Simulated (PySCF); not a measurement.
# C6H18Ga3N3 ((MeGaNMe)3 ring): what the fields show

The calculation's input:

```
{"job": {"kind": "uv", "xc": "CAM-B3LYP", "basis": "def2-SVPD", "ip": false, "nstates": 15}, "charge": 0, "multiplicity": 1}
Ga     0.050775     0.891496     1.651837
C      0.198006     1.832892     3.371702
N      0.569880    -0.867055     1.485027
C      1.054078    -1.571728     2.662758
Ga     0.517323    -1.785140    -0.112905
C      1.136921    -3.643931    -0.266377
N     -0.110396    -0.867789    -1.580396
C     -0.187529    -1.567378    -2.853384
Ga    -0.646056     0.894002    -1.513603
C     -1.232583     1.836772    -3.135465
N     -0.557657     1.729378     0.126792
C     -1.002411     3.111850     0.217935
H     -0.099465     1.180655     4.206430
H      1.241036     2.141799     3.545857
H     -0.431145     2.734109     3.395738
H      0.357666    -2.358328     3.011601
H      1.201403    -0.889886     3.518011
H      2.028373    -2.065970     2.493985
H      0.384392    -4.267538    -0.772694
H      2.062359    -3.692322    -0.862203
H      1.343011    -4.080643     0.721352
H      0.516812    -2.416498    -2.904788
H      0.058537    -0.913355    -3.709297
H     -1.192639    -1.985344    -3.058254
H     -1.792922     1.163230    -3.800740
H     -1.870253     2.698824    -2.891964
H     -0.359822     2.209231    -3.695491
H     -2.097929     3.207699     0.349546
H     -0.539702     3.642702     1.068345
H     -0.743593     3.697178    -0.682644
```

Run with:

```sh
OMP_NUM_THREADS=2 python probes_run.py task.json out
```

Geometry: PBE0-D3(BJ)/def2-SVP.

Computed with CAM-B3LYP/def2-SVPD, SCF density, gas phase in PySCF.

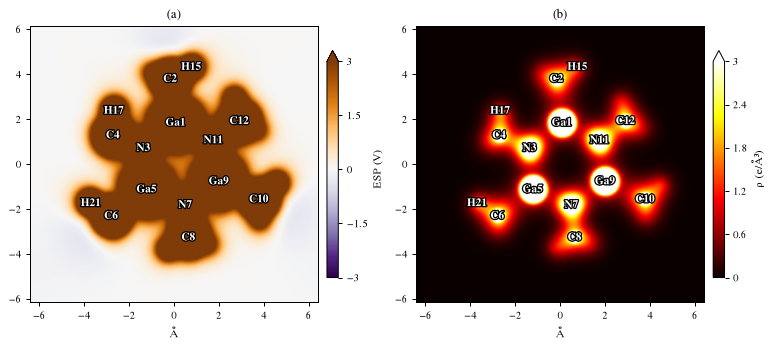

Figure 1. (a) molecular electrostatic potential; (b) total electron density on the plane of atoms C4, N3 and Ga5.

Question: What does the map show?

Answer: Atoms in the plane: Ga, C, N and H. C–N (1.45 Å): the density is about 1.9 e/Å³ at the midpoint. Ga–N (1.84 Å): the density is about 0.89 e/Å³ at the midpoint. C–Ga (1.97 Å): ρ is about 0.8 e/Å³ halfway. C–H (1.10 Å): ρ at the midpoint is about 1.9 e/Å³. In this plane, outside the dense part of the molecule, the potential is most negative (−0.3 V) near C6.

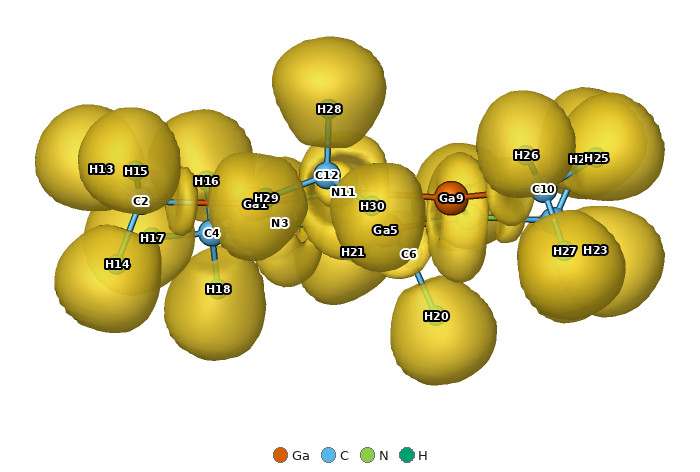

Figure 2. Isosurface of the ELF at 0.8 (yellow), seen from one side. Only the valence region is drawn (cores and ρ < 0.01 e/Å³ removed).

Question: Identify the bonds, lone pairs and shells in this picture.

Answer: The surface consists of three regions between bonded C–N atoms (shared pairs), 18 regions around hydrogen nuclei, three lobes of the valence shell of C pointing towards Ga (polar bonds) and three regions wrapped around N (the valence shell of each).


C–N (1.45 Å): the ELF peaks at about 0.95 between the atoms, as expected for a shared electron pair. Ga–N (1.84 Å): the ELF peaks at about 0.85 in the valence shell of N, 0.6 Å from its nucleus, and is about 0.35 at the midpoint.

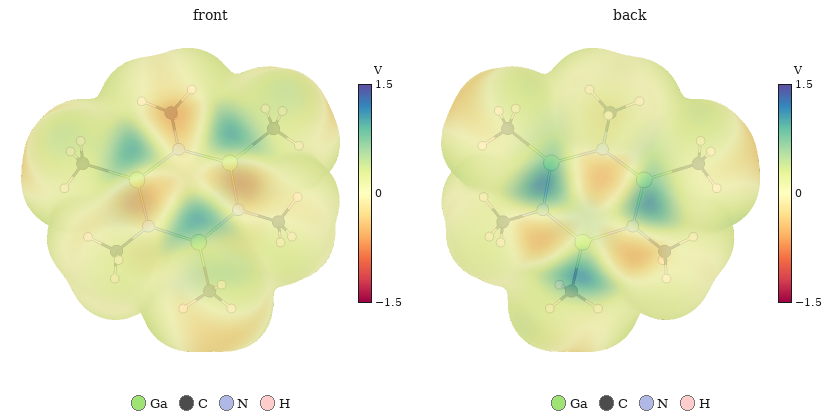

Figure 3. The electrostatic potential painted on the density surface at 0.001 e/bohr³, seen from the front and from behind; red is negative and blue positive.

Question: Where is the surface potential most negative and most positive?

Answer: The most negative region (about −0.5 V) lies over the C and N atoms, the most positive (about +1.0 V) over Ga1, Ga5 and Ga9.

Question: How polar is the molecule by this calculation?

Answer: Its dipole moment is 0.06 D.

Run time: the TDDFT CAM-B3LYP/def2-SVPD run behind this (30 atoms in its input) took 7.8 min on 2 threads of Intel Xeon Platinum 8175M, with a peak memory of 4.4 GiB. The host was shared, so the time is rough.
